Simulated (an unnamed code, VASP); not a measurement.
## ZrSe2 (1T-ZrSe2 monolayer) in two plane-wave programs

Aim: how closely do two programs agree when they are given the same cell, functional and k mesh?

Calculated with the unnamed code; plane waves, with VASP 6.6.1 beside it; band structure at PBE with D3(BJ), spin-orbit coupling, single point at PBE with D3(BJ) and band structure at PBE with D3(BJ).

**1. The starting structure**

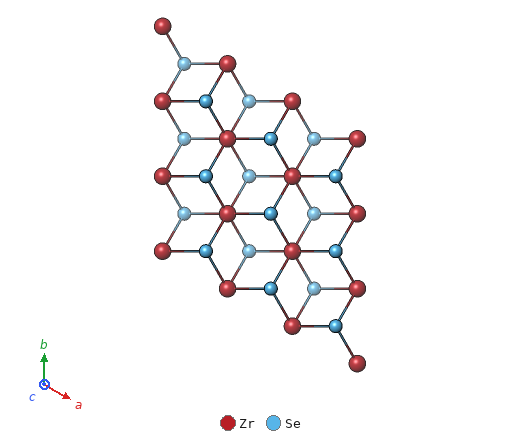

The starting structure, seen from above (zirconium red, selenium blue). 3×3×1 cells are drawn. Some periodic images of atoms are drawn too.

The cell holds 3 atoms: 1 Zr and 2 Se. Its edges and angles: a = 3.751 Å, b = 3.751 Å, c = 22.000 Å, α = 90.0°, β = 90.0°, γ = 120.0°. Vacuum lies along c.

Coordinates:

```xyz
3
Lattice="3.7512 0.0000 0.0000 -1.8756 3.2486 0.0000 0.0000 0.0000 22.0000" Properties=species:S:1:pos:R:3
Zr    0.0000    0.0000   11.0000
Se    0.0000    2.1657    9.4029
Se    1.8756    1.0829   12.5971
```

**2. VASP: band structure, PBE with D3(BJ), spin-orbit coupling**

The same path points are solved in both programs, so levels can be compared one by one.

Lines of VASP's logs that name or quote its potential files are left out.

The input, INCAR:

```
SYSTEM = ZrSe2
PREC = Normal
ENCUT = 350
EDIFF = 1E-06
NELM = 120
ISMEAR = 0
SIGMA = 0.03
LREAL = .FALSE.
ALGO = Fast
GGA = PE
IVDW = 12
LNONCOLLINEAR = .TRUE.
MAGMOM = 0 0 0 0 0 0 0 0 0
NBANDS = 36
GGA_COMPAT = .FALSE.
LASPH = .TRUE.
LSORBIT = .TRUE.
LMAXMIX = 4
LWAVE = .FALSE.
LCHARG = .FALSE.
KPAR = 4
IDIPOL = 3
LDIPOL = .TRUE.
DIPOL = 0.5 0.5 0.5
```

The input, POSCAR:

```
ZrSe2
1.0
    3.7511859214      0.0000000000      0.0000000000
   -1.8755929607      3.2486223022      0.0000000000
    0.0000000000      0.0000000000     22.0000000000
Zr Se
1 2
Direct
    0.0000000000      0.0000000000      0.5000000000
    0.3333333333      0.6666666667      0.4274063467
    0.6666666667      0.3333333333      0.5725936533
```

The input, KPOINTS:

```
Automatic mesh
0
Gamma
9 9 1
0 0 0
```

The input, KPOINTS_OPT:

```
Line mode
14
Line-mode
Reciprocal
  0.00000000   0.00000000   0.00000000 GAMMA
  0.50000000   0.00000000   0.00000000 M

  0.50000000   0.00000000   0.00000000 M
  0.33333333   0.33333333   0.00000000 K

  0.33333333   0.33333333   0.00000000 K
  0.00000000   0.00000000   0.00000000 GAMMA
```

Potentials, in the order of the species: Zr_sv and Se (PBE family, release 64).

On the command line:

```sh
mpirun -np 4 vasp_ncl
```

Numbers of over 12 decimals in the logs are rounded to 6 here.

The program printed:

```text
[banner, memory and clock lines left out]
running    4 mpi-ranks, on    1 nodes
 distrk:  each k-point on    1 cores,    4 groups
 distr:  one band on    1 cores,    1 groups

 POSCAR found type information on POSCAR ZrSe
 POSCAR found :  2 types and       3 ions
 LDA part: xc-table for (Slater+PW92), standard interpolation
 POSCAR, INCAR and KPOINTS ok, starting setup
 FFT: planning ... GRIDC
 FFT: planning ... GRID_SOFT
 FFT: planning ... GRID
 WAVECAR not read
 entering main loop
       N       E                     dE             d eps       ncg     rms          rms(c)
DAV:   1     0.164653081499E+03    0.16465E+03   -0.83787E+03  1064   0.752E+02
DAV:   2    -0.472147638604E+00   -0.16513E+03   -0.15955E+03  1228   0.214E+02
DAV:   3    -0.201740807234E+02   -0.19702E+02   -0.19533E+02  1332   0.659E+01
DAV:   4    -0.212789205095E+02   -0.11048E+01   -0.10997E+01  1344   0.144E+01
DAV:   5    -0.213072519103E+02   -0.28331E-01   -0.28320E-01  1276   0.190E+00    0.137E+01
RMM:   6    -0.197210989219E+02    0.15862E+01   -0.31520E+00  1010   0.924E+00    0.563E+00
RMM:   7    -0.196864272170E+02    0.34672E-01   -0.93486E-01  1189   0.437E+00    0.191E+00
RMM:   8    -0.196819830129E+02    0.44442E-02   -0.20437E-01  1325   0.230E+00    0.793E-01
RMM:   9    -0.196853127782E+02   -0.33298E-02   -0.73299E-02  1471   0.108E+00    0.378E-01
RMM:  10    -0.196867634360E+02   -0.14507E-02   -0.28829E-02  1460   0.707E-01    0.246E-01
RMM:  11    -0.196874656694E+02   -0.70223E-03   -0.11765E-02  1370   0.594E-01    0.200E-01
RMM:  12    -0.196869270650E+02    0.53860E-03   -0.73742E-03  1372   0.416E-01    0.879E-02
RMM:  13    -0.196871537467E+02   -0.22668E-03   -0.27520E-03  1508   0.267E-01    0.379E-02
RMM:  14    -0.196874902973E+02   -0.33655E-03   -0.14441E-03  1565   0.158E-01    0.176E-02
RMM:  15    -0.196877460048E+02   -0.25571E-03   -0.55342E-04  1590   0.899E-02    0.873E-03
RMM:  16    -0.196878531937E+02   -0.10719E-03   -0.25219E-04  1569   0.588E-02    0.101E-02
WARNING in EDDRMM: call to ZHEGV failed, returncode =   6  3     15
RMM:  17    -0.196879662931E+02   -0.11310E-03   -0.99378E-05  1589   0.431E-02    0.522E-03
RMM:  18    -0.196880325050E+02   -0.66212E-04   -0.55528E-05  1498   0.288E-02    0.439E-03
RMM:  19    -0.196880604347E+02   -0.27930E-04   -0.23905E-05  1441   0.205E-02    0.299E-03
RMM:  20    -0.196880800097E+02   -0.19575E-04   -0.11424E-05  1356   0.147E-02    0.511E-03
RMM:  21    -0.196880899869E+02   -0.99773E-05   -0.59649E-06  1311   0.126E-02    0.416E-04
RMM:  22    -0.196880911000E+02   -0.11131E-05   -0.25532E-06  1057   0.811E-03    0.520E-04
RMM:  23    -0.196880917962E+02   -0.69619E-06   -0.14715E-06   967   0.661E-03
   1 F= -.20508512E+02 E0= -.20508512E+02  d E =-.545176E-09  mag=     0.0000    -0.0000     0.0000
 Start KPOINTS_OPT (optional k-point list driver)
k-point batch [1-12\42]
       N       E                     dE             ncg
DAV:   1    -0.274838138584E+04   -0.52835E+04     1112
DAV:   2    -0.460021042750E+04   -0.18518E+04     1172
DAV:   3    -0.483202308148E+04   -0.23181E+03     1332
DAV:   4    -0.484745435552E+04   -0.15431E+02     1392
DAV:   5    -0.484788875886E+04   -0.43440E+00     1288
DAV:   6    -0.484789413667E+04   -0.53778E-02     1216
DAV:   7    -0.484789429954E+04   -0.16287E-03     1348
DAV:   8    -0.484789430486E+04   -0.53206E-05     1132
DAV:   9    -0.484789430499E+04   -0.13095E-06      828
[...]
k-point batch [37-42\42]
       N       E                     dE             ncg
DAV:   1     0.168193088659E+04   -0.15141E+04      520
DAV:   2     0.600487027813E+03   -0.10814E+04      540
DAV:   3     0.459036368621E+03   -0.14145E+03      632
DAV:   4     0.446761009252E+03   -0.12275E+02      712
DAV:   5     0.446338584784E+03   -0.42242E+00      636
DAV:   6     0.446332082322E+03   -0.65025E-02      636
DAV:   7     0.446331911659E+03   -0.17066E-03      676
DAV:   8     0.446331906141E+03   -0.55181E-05      632
DAV:   9     0.446331905998E+03   -0.14303E-06      428
```

Hardware: 4 MPI ranks of Intel Xeon Platinum 8259CL at 2.50GHz (Skylake/Cascade Lake), shared host.

Parts of OUTCAR (step 2):

```text
ion  position               nearest neighbor table
   1  0.000  0.000  0.500-   2 2.69   3 2.69   2 2.69   3 2.69   3 2.69   2 2.69
   2  0.333  0.667  0.427-   1 2.69   1 2.69   1 2.69
   3  0.667  0.333  0.573-   1 2.69   1 2.69   1 2.69

  LATTYP: Found a hexagonal cell.
 ALAT       =     3.7511859214
 C/A-ratio  =     5.8648119451

 Subroutine GETGRP returns: Found 12 space group operations
 (whereof 12 operations were pure point group operations)

The static configuration has the point symmetry D_3d.

 Found     12 irreducible k-points:

   k-points           NKPTS =     12   k-points in BZ     NKDIM =     12   number of bands    NBANDS=     36

   dimension x,y,z NGX =    18 NGY =   18 NGZ =  108
   dimension x,y,z NGXF=    36 NGYF=   36 NGZF=  216

   ENCUT  =  350.0 eV  25.72 Ry    5.07 a.u.   5.72  5.72 33.56*2*pi/ulx,y,z

   NELECT =      24.0000    total number of electrons

 k-points in reciprocal lattice and weights: Automatic mesh
   0.00000000  0.00000000  0.00000000       0.012
   0.11111111  0.00000000  0.00000000       0.074
   0.22222222  0.00000000  0.00000000       0.074
   0.33333333  0.00000000  0.00000000       0.074
   0.44444444  0.00000000  0.00000000       0.074
   0.11111111  0.11111111  0.00000000       0.074
   0.22222222  0.11111111  0.00000000       0.148
   0.33333333  0.11111111  0.00000000       0.148
   0.44444444  0.11111111  0.00000000       0.074
   0.22222222  0.22222222  0.00000000       0.074
   0.33333333  0.22222222  0.00000000       0.148
   0.33333333  0.33333333  0.00000000       0.025

 dipolmoment           0.000000      0.000000     -0.000000 electrons x Angstroem

 average (electrostatic) potential at core
       1 -87.1126       2 -60.2957       3 -60.2957

 E-fermi :  -2.4259

 k-point     1 :       0.0000    0.0000    0.0000
  band No.  band energies     occupation
    ...
     20      -3.9962      1.00000
     21      -2.8223      1.00000
     22      -2.8223      1.00000
     23      -2.5364      1.00000
     24      -2.5364      1.00000
     25      -1.6070      0.00000
     26      -1.6070      0.00000
     27      -1.5987      0.00000
     28      -1.5987      0.00000
     29      -1.0851      0.00000
    ...

 k-point     2 :       0.1111    0.0000    0.0000
  band No.  band energies     occupation
    ...
     20      -3.8014      1.00000
     21      -3.5324      1.00000
     22      -3.5324      1.00000
     23      -3.0652      1.00000
     24      -3.0652      1.00000
     25      -1.5584      0.00000
     26      -1.5584      0.00000
     27      -1.1539      0.00000
     28      -1.1539      0.00000
     29      -0.8028      0.00000
    ...

 k-point     3 :       0.2222    0.0000    0.0000
  band No.  band energies     occupation
    ...
     20      -5.0042      1.00000
     21      -3.6682      1.00000
     22      -3.6682      1.00000
     23      -3.4428      1.00000
     24      -3.4428      1.00000
     25      -1.8356      0.00000
     26      -1.8356      0.00000
     27      -0.5849      0.00000
     28      -0.5849      0.00000
     29      -0.3651      0.00000
    ...

 Edisp (eV)   -0.82042

  Total      -0.00479    -0.00479    -0.10925     0.00000    -0.00000     0.00000
  in kB      -0.02861    -0.02861    -0.65292     0.00000    -0.00000     0.00000
  external pressure =       -0.24 kB  Pullay stress =        0.00 kB

  energy-cutoff  :      350.00
  volume of cell :      268.10
      direct lattice vectors                 reciprocal lattice vectors
     3.751185921  0.000000000  0.000000000     0.266582361  0.153911398  0.000000000
    -1.875592961  3.248622302  0.000000000     0.000000000  0.307822796  0.000000000
     0.000000000  0.000000000 22.000000000     0.000000000  0.000000000  0.045454545

 POSITION                                       TOTAL-FORCE (eV/Angst)
 -----------------------------------------------------------------------------------
      0.00000      0.00000     11.00000         0.000000      0.000000      0.000000
     -0.00000      2.16575      9.40294         0.000000     -0.000000     -0.007294
      1.87559      1.08287     12.59706        -0.000000      0.000000      0.007294
 -----------------------------------------------------------------------------------
    total drift:                                0.000000      0.000000      0.000000

  FREE ENERGIE OF THE ION-ELECTRON SYSTEM (eV)
  ---------------------------------------------------
  free  energy   TOTEN  =       -20.5085119663 eV

  energy  without entropy=      -20.5085119657  energy(sigma->0) =      -20.50851197

 vacuum level on the upper side and lower side of the slab         2.682         2.682

 Spin-Orbit-Coupling matrix elements
 Ion:    1  E_soc:     -0.1406603
 Ion:    2  E_soc:     -0.0393787
 Ion:    3  E_soc:     -0.0393787

[... 3 further parts left out ...]
```

(Continued in part 2 of 2.)

[Lines on the potential files, build, host, timing and source positions are cut from VASP's logs without a mark.]

[Logs are printed without paths, hosts, clocks, repeated set-up lines and the standing remarks that a program may print on its own settings, such as how far it seeks lower states.]

[Hosts, paths, dates, database ids (printed as entryN), source tags and the programs' standing remarks are cut or masked in the printed files.]
